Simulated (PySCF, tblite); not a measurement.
**C6H7BF2: geometry, infrared bands and NMR shifts**

What infrared bands and NMR shifts should C6H7BF2 (`C=CC(=C)C(=C)B(F)F`) show?

The runs use tblite 0.8.0 and PySCF 2.14.0, with density-fitted response routines of our own; the level of theory stands in each step. All values are computed, except where a source is named. Atoms are numbered from 0 throughout.

## 1. The starting structure

16 atoms, charge 0, multiplicity 1; geometry from: force field or distance geometry start.

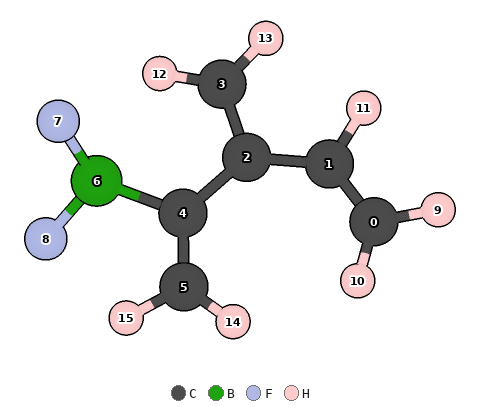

The starting geometry (carbon dark grey, boron green, fluorine light blue, hydrogen pink), atoms numbered; sticks join atoms by distance.

## 2. Geometry optimisation with GFN2-xTB

Job settings and geometry (Å):

```
{"job": {"kind": "relax", "xc": "GFN2-xTB", "basis": "xTB"}, "charge": 0, "multiplicity": 1}
C      2.102200    -1.400500     0.340500
C      1.711200    -0.161400     0.347700
C      0.432300     0.437700     0.247900
C      0.440900     1.821000     0.301800
C     -0.883100    -0.122900     0.083500
C     -1.267400    -1.363600    -0.025800
B     -2.076300     0.939300    -0.008800
F     -2.470500     1.705800     1.173400
F     -3.125300     0.571300    -0.924800
H      3.185800    -1.584000     0.456900
H      1.523100    -2.297500     0.236100
H      2.558400     0.568100     0.485800
H     -0.490200     2.361500     0.244700
H      1.384600     2.327000     0.434000
H     -0.678100    -2.242900     0.001700
H     -2.355300    -1.550200    -0.138500
```

Command:

```bash
> OMP_NUM_THREADS=1 python probes_run.py task.json out
```

The driver reads the jobs from task.json and runs them one after another.

What it wrote:

```text
step      E/eV     max force
  0    -736.57219    3.546
  1    -737.13333    2.362
  2    -737.39951    1.844
  3    -737.48220    1.096
  4    -737.54907    0.544
  5    -737.57002    0.437
  6    -737.58569    0.391
  7    -737.59707    0.333
  8    -737.61075    0.392
  9    -737.62107    0.304
 10    -737.62873    0.248
 11    -737.63556    0.266
 12    -737.64344    0.277
 13    -737.65324    0.284
 14    -737.66304    0.281
 15    -737.66996    0.245
 16    -737.67394    0.180
 17    -737.67697    0.129
 18    -737.67897    0.100
 19    -737.67988    0.074
 20    -737.68033    0.051
 21    -737.68069    0.051
 22    -737.68109    0.065
 23    -737.68150    0.053
 24    -737.68193    0.049
 25    -737.68239    0.070
 26    -737.68286    0.073
 27    -737.68328    0.057
 28    -737.68365    0.045
 29    -737.68409    0.069
 30    -737.68474    0.090
 31    -737.68569    0.094
 32    -737.68679    0.105
 33    -737.68788    0.117
 34    -737.68914    0.128
 35    -737.69121    0.147
 36    -737.69465    0.215
 37    -737.69964    0.240
 38    -737.70679    0.268
 39    -737.71757    0.416
 40    -737.73288    0.558
 41    -737.73515    0.757
 42    -737.77041    0.471
 43    -737.81730    0.305
 44    -737.84357    0.695
 45    -737.86440    0.359
 46    -737.87953    0.355
 47    -737.89832    0.210
 48    -737.90615    0.324
 49    -737.90996    0.446
 50    -737.91876    0.183
 51    -737.92499    0.172
 52    -737.93190    0.189
 53    -737.93706    0.162
 54    -737.94293    0.195
 55    -737.94964    0.191
 56    -737.95666    0.206
 57    -737.96164    0.141
 58    -737.96491    0.275
 59    -737.96807    0.171
 60    -737.97062    0.123
 61    -737.97310    0.092
 62    -737.97442    0.073
 63    -737.97613    0.081
 64    -737.97722    0.083
 65    -737.97872    0.068
 66    -737.98028    0.088
 67    -737.98194    0.117
 68    -737.98348    0.118
 69    -737.98506    0.107
 70    -737.98671    0.109
 71    -737.98835    0.089
 72    -737.98972    0.095
 73    -737.99090    0.104
 74    -737.99208    0.101
 75    -737.99315    0.097
 76    -737.99395    0.056
 77    -737.99463    0.070
 78    -737.99549    0.086
 79    -737.99677    0.098
 80    -737.99832    0.113
 81    -737.99963    0.098
 82    -738.00052    0.083
 83    -738.00127    0.065
 84    -738.00200    0.072
 85    -738.00273    0.055
 86    -738.00320    0.058
 87    -738.00351    0.039
 88    -738.00374    0.034
 89    -738.00403    0.036
 90    -738.00433    0.041
 91    -738.00469    0.049
 92    -738.00511    0.052
 93    -738.00559    0.048
 94    -738.00603    0.043
 95    -738.00639    0.043
 96    -738.00667    0.052
 97    -738.00691    0.049
 98    -738.00708    0.033
 99    -738.00718    0.022
100    -738.00724    0.023
101    -738.00734    0.031
102    -738.00750    0.052
103    -738.00769    0.048
104    -738.00784    0.035
105    -738.00792    0.016
106    -738.00796    0.014
107    -738.00798    0.016
108    -738.00801    0.012
109    -738.00803    0.008
```

Step by step: (not every step is listed)

```csv
step,energy from step 0 (eV),largest force (eV/Å)
0,0.0000,3.5460
1,-0.5611,2.3620
2,-0.8273,1.8442
3,-0.9100,1.0958
4,-0.9769,0.5439
5,-0.9978,0.4367
6,-1.0135,0.3907
7,-1.0249,0.3331
8,-1.0386,0.3917
17,-1.1048,0.1288
26,-1.1107,0.0732
35,-1.1190,0.1471
44,-1.2714,0.6949
53,-1.3649,0.1616
62,-1.4022,0.0729
71,-1.4162,0.0886
80,-1.4261,0.1132
89,-1.4318,0.0364
98,-1.4349,0.0333
104,-1.4357,0.0355
105,-1.4357,0.0156
106,-1.4358,0.0142
107,-1.4358,0.0158
108,-1.4358,0.0119
109,-1.4358,0.0083
```

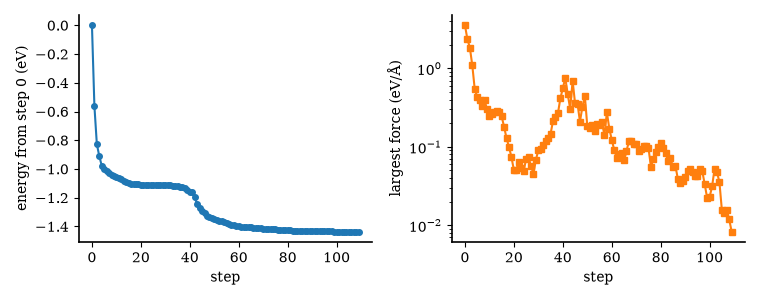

Energy and force, step by step.

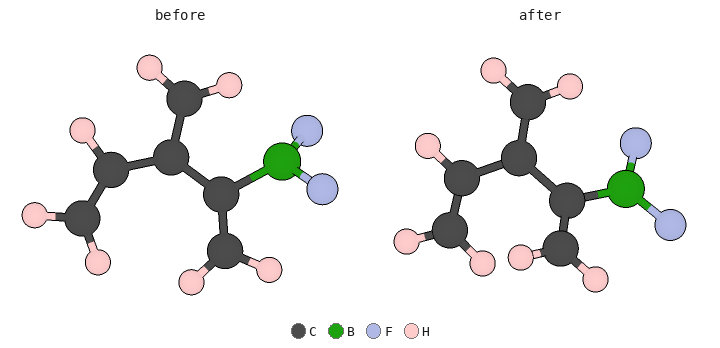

The geometry before (left) and after (right).

Close pairs (by a distance rule), those that changed most:

```csv
bond,before (Å),after (Å),change (Å)
B6–F7,1.463,1.319,-0.144
B6–F8,1.440,1.322,-0.119
C2–C3,1.384,1.335,-0.049
C2–C4,1.439,1.484,+0.045
C1–H11,1.126,1.082,-0.044
C1–C2,1.416,1.459,+0.043
C4–B6,1.600,1.559,-0.041
C4–C5,1.303,1.338,+0.035
```

The next job starts from the end point, and lists it.

## 3. Vibrational analysis with GFN2-xTB

Job settings and geometry (Å):

```
{"job": {"kind": "ir", "xc": "GFN2-xTB", "basis": "xTB"}, "charge": 0, "multiplicity": 1}
C      1.628076    -1.396699     0.944919
C      1.630107    -0.145114     0.502430
C      0.455877     0.621765     0.101681
C      0.546282     1.933986    -0.126784
C     -0.846623    -0.073289    -0.051175
C     -0.953574    -1.142179    -0.849599
B     -2.095434     0.465147     0.711213
F     -2.076667     1.504266     1.522801
F     -3.283593    -0.103992     0.605059
H      2.538820    -1.888860     1.240458
H      0.721751    -1.972017     1.035158
H      2.562382     0.402531     0.450017
H     -0.311042     2.519951    -0.408566
H      1.482937     2.457727    -0.038791
H     -0.110151    -1.529093    -1.398623
H     -1.896747    -1.645185    -0.984127
```

What it wrote:

```text
mode    cm-1     km/mol
  1      42.0      0.34
  2      45.3      0.34
  3     115.2      0.34
  4     127.3      0.52
  5     181.9      0.01
  6     244.9      2.02
  7     271.0      3.30
  8     350.6      8.59
  9     380.0     10.80
 10     419.0      8.35
 11     481.7      5.04
 12     506.4     13.28
 13     598.7     18.83
 14     658.8     52.55
 15     702.8      0.78
 16     736.8      0.78
 17     746.5      0.29
 18     854.3      0.22
 19     885.0     28.03
 20     896.0      1.28
 21     934.2     17.24
 22     939.7      7.42
 23    1015.5     12.51
 24    1019.5     13.36
 25    1107.4     59.78
 26    1250.4    215.88
 27    1265.2    333.12
 28    1289.1      0.82
 29    1328.0    189.96
 30    1396.0     16.86
 31    1404.7      0.58
 32    1413.9      0.08
 33    1625.7     25.17
 34    1652.3      4.96
 35    1670.1      1.68
 36    3055.1     29.95
 37    3093.0      8.03
 38    3104.9      9.37
 39    3107.9     15.81
 40    3124.0     27.90
 41    3130.6     26.83
 42    3138.2     37.18
```

The strongest bands and the atoms that carry them (share of the mass-weighted mode):

```csv
cm⁻¹,km/mol,atoms
659,52.5,"B6 29 %, C4 25 %, H14 10 %"
885,28.0,"H12 30 %, H13 28 %, C3 18 %, H9 11 %"
1107,59.8,"C4 20 %, H14 16 %, H15 12 %, C5 11 %"
1250,215.9,"B6 43 %, C2 21 %, F8 12 %"
1265,333.1,"B6 69 %, F7 18 %"
1328,190.0,"C4 29 %, C2 27 %, B6 22 %"
3055,29.9,H11 91 %
3138,37.2,"H12 63 %, H13 26 %"
```

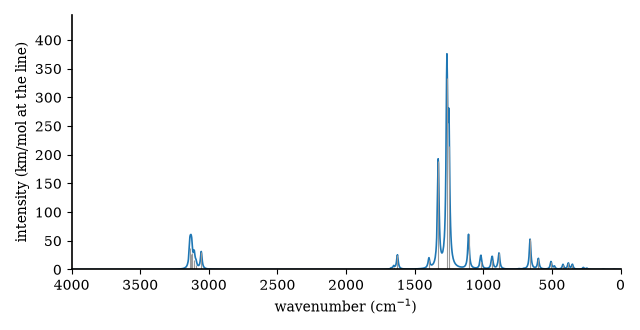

The infrared spectrum from these modes, unscaled. Lines are broadened to a width of 14 cm⁻¹ (Lorentzian).

## 4. Shielding tensors: PBE0/pcSseg-1

Same as in step 3 but for these lines:

```diff
@@ -1,2 +1,2 @@
-{"job": {"kind": "ir", "xc": "GFN2-xTB", "basis": "xTB"}, "charge": 0, "multiplicity": 1}
+{"job": {"kind": "nmr", "xc": "PBE0", "basis": "pcSseg-1"}, "charge": 0, "multiplicity": 1}
 C      1.628076    -1.396699     0.944919
```

Method: GIAO PBE0/pcSseg-1 NMR shielding, non-relativistic, gas phase.

What it wrote:

```text
coarse grid: 14120 points
cycle   1  E = -456.7525768346  dE =  1.174e+00  |g| = 6.696e-01  |ddm| = 3.730e+00
cycle   2  E = -456.7162712221  dE =  3.631e-02  |g| = 8.765e-01  |ddm| = 9.474e-01
cycle   3  E = -456.8348743944  dE = -1.186e-01  |g| = 7.608e-02  |ddm| = 4.982e-01
cycle   4  E = -456.8360058095  dE = -1.131e-03  |g| = 2.854e-02  |ddm| = 8.997e-02
cycle   5  E = -456.8361613145  dE = -1.555e-04  |g| = 1.360e-02  |ddm| = 3.528e-02
cycle   6  E = -456.8362052473  dE = -4.393e-05  |g| = 2.394e-03  |ddm| = 1.194e-02
cycle   7  E = -456.8362066567  dE = -1.409e-06  |g| = 4.532e-04  |ddm| = 2.482e-03
final grid: 139272 points
cycle   8  E = -456.8987088212  dE = -7.117e-05  |g| = 7.374e-03  |ddm| = 3.802e-02
cycle   9  E = -456.8987094398  dE = -6.185e-07  |g| = 7.154e-03  |ddm| = 1.321e-02
cycle  10  E = -456.8987227223  dE = -1.328e-05  |g| = 9.586e-04  |ddm| = 7.091e-03
cycle  11  E = -456.8987229193  dE = -1.970e-07  |g| = 3.627e-04  |ddm| = 1.098e-03
cycle  12  E = -456.8987229512  dE = -3.194e-08  |g| = 7.600e-05  |ddm| = 3.149e-04
cycle  13  E = -456.8987229525  dE = -1.271e-09  |g| = 2.840e-05  |ddm| = 9.446e-05
cycle  14  E = -456.8987229527  dE = -1.801e-10  |g| = 9.282e-06  |ddm| = 2.777e-05
converged SCF energy = -456.8987229527

GIAO shielding tensors (ppm)
atom      isotropic    diamagn.    paramagn.     s11        s22        s33       span
  0 C       62.691     256.974    -194.283    -45.491     62.976    170.588    216.078
  1 C       40.338     252.747    -212.408    -74.091     49.024    146.083    220.173
  2 C       33.906     258.995    -225.089    -76.805     32.322    146.201    223.006
  3 C       61.465     253.086    -191.620    -34.906     64.928    154.375    189.281
  4 C       42.739     259.585    -216.846    -67.433     37.319    158.332    225.766
  5 C       32.514     255.736    -223.222    -98.472     30.727    165.286    263.758
  6 B       77.251     195.201    -117.950     65.737     81.051     84.965     19.227
  7 F      256.393     468.752    -212.358     95.218    291.333    382.630    287.412
  8 F      262.028     467.508    -205.481     92.526    307.888    385.668    293.142
  9 H       26.145      28.756      -2.610     24.186     25.438     28.812      4.626
 10 H       26.071      33.331      -7.260     23.170     24.850     30.193      7.023
 11 H       24.934      31.658      -6.723     22.976     23.723     28.104      5.129
 12 H       26.462      31.820      -5.358     22.894     25.851     30.641      7.747
 13 H       26.167      31.167      -5.000     23.463     25.644     29.394      5.931
 14 H       24.983      32.653      -7.670     20.255     24.971     29.724      9.469
 15 H       24.621      30.722      -6.101     20.559     24.625     28.677      8.118
```

Wall time 52 s (1 thread of Arm Neoverse N1, shared host); peak memory 0.84 GiB.

The references, computed at this level on geometries of the same kind, shield at (ppm): ¹H TMS 31.72, ¹³C TMS 186.9, ¹⁹F CFCl3 170.9, ¹¹B BF3·OEt2 100.1. Their shielding less the atom's gives the shift. The references are single molecules in the gas phase, so shifts against H2O, NH3, PH3, H3PO4 or CFCl3 are not on the usual liquid scales and can be off by tens of ppm. Atoms listed in one row are averaged.

```csv
atoms,environment,σ (ppm),δ (ppm),δ scaled to CDCl3
C5,terminal =CH2 carbon,32.5,154.4,148.8
C2,fully substituted alkene carbon,33.9,153.0,147.4
C1,alkene CH,40.3,146.6,141.2
C4,fully substituted alkene carbon,42.7,144.2,138.8
C3,terminal =CH2 carbon,61.5,125.5,120.5
C0,terminal =CH2 carbon,62.7,124.2,119.3
H15,hydrogen on a terminal =CH2 carbon,24.62,7.10,6.80
H11,hydrogen on an alkene CH,24.93,6.78,6.50
H14,hydrogen on a terminal =CH2 carbon,24.98,6.73,6.45
H10,hydrogen on a terminal =CH2 carbon,26.07,5.65,5.43
H9,hydrogen on a terminal =CH2 carbon,26.15,5.57,5.36
H13,hydrogen on a terminal =CH2 carbon,26.17,5.55,5.34
H12,hydrogen on a terminal =CH2 carbon,26.46,5.26,5.06
B6,"boron bonded to C, 2 F",77.3,22.8,–
"F7, F8",fluorine bonded to B,259.2,-88.3,–
```

The scaled column applies a straight-line fit of computed shieldings to shifts measured in CDCl3, and one for carbons that bear F (root-mean-square error 0.16 ppm for H, 1.9 ppm for C).

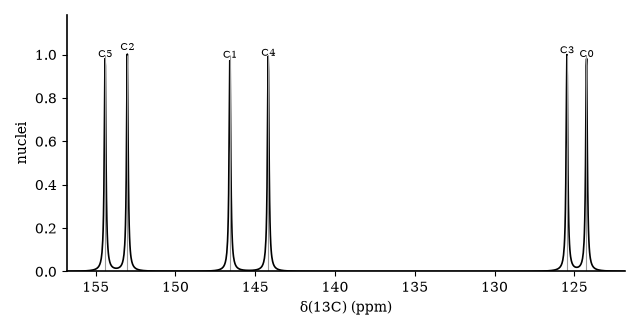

¹³C lines at the computed shifts, without couplings. Lines are broadened to a width of 0.12 ppm (Lorentzian).

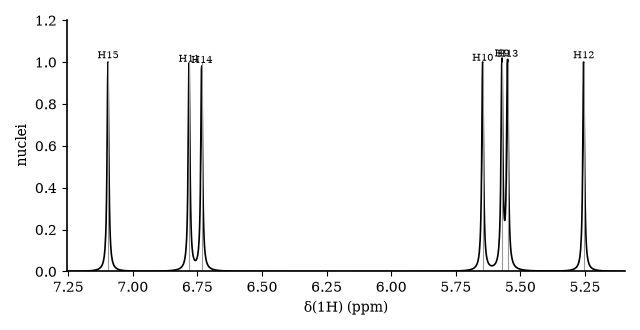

¹H lines at the computed shifts, without couplings. Lines are broadened to a width of 0.01 ppm (Lorentzian).

Charges from the same density, by scheme (e):

```csv
atoms,Mulliken,IAO,Hirshfeld,ESP fit
C0,-0.12,-0.32,-0.10,-0.44
C1,-0.13,-0.14,-0.04,-0.14
C2,-0.25,0.01,0.00,0.20
C3,-0.04,-0.31,-0.10,-0.55
C4,-0.46,-0.18,-0.07,-0.16
C5,-0.04,-0.23,-0.05,-0.37
B6,0.79,0.71,0.30,0.73
"F7, F8",-0.28,-0.31,-0.14,-0.30
```

ESP fit charges:

C0 -0.44; C1 -0.14; C2 0.20; C3 -0.55; C4 -0.16; C5 -0.37; B6 0.73; F7 -0.30; F8 -0.31; H9 0.19; H10 0.20; H11 0.15; H12 0.21; H13 0.21; H14 0.21; H15 0.18

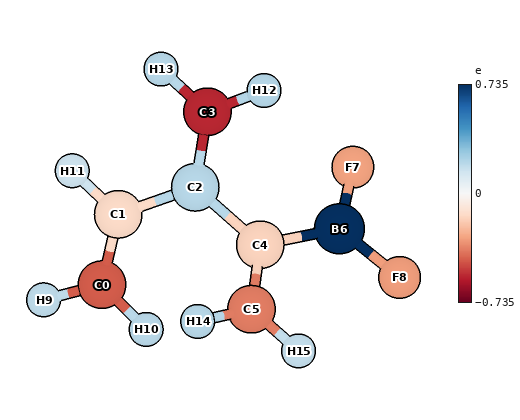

ESP fit charges, as colours on the atoms.

Mayer bond orders: C0–C1 1.92, C1–C2 1.10, C2–C3 1.90, C2–C4 0.99, C4–C5 1.93, C4–B6 0.94, B6–F7 1.12, B6–F8 1.12.

## 5. Results

| quantity | value |
| --- | --- |
| strongest single infrared mode (GFN2-xTB) | 1265 cm⁻¹, 333 km/mol |
| zero-point energy (GFN2-xTB) | 71.9 kcal/mol |
| ¹³C shifts against TMS (PBE0/pcSseg-1) | 154.4, 153.0, 146.6, 144.2, 125.5, 124.2 ppm |
| ¹H shifts against TMS (PBE0/pcSseg-1) | 7.10, 6.78, 6.73, 5.65, 5.57, 5.55, 5.26 ppm |
| ¹¹B shifts against BF3·OEt2 (PBE0/pcSseg-1) | 22.8 ppm |
| ¹⁹F shifts against CFCl3 (PBE0/pcSseg-1, means over atoms taken as alike) | -88.3 ppm |

In words: Relaxing lowered the energy by 1.436 eV in 109 steps; the close pair that moved most is B6–F7, from 1.463 to 1.319 Å. All 42 modes are real, so the xTB geometry is a minimum. The strongest single mode, at 1265 cm⁻¹, moves mainly B6. GFN2-xTB is a fitted tight-binding method: band positions and strengths are rough. Its intensities can rank the bands wrongly. At PBE0/pcSseg-1: The widest tensor belongs to F7, F8: span 290 ppm, with a paramagnetic part of -209 ppm.
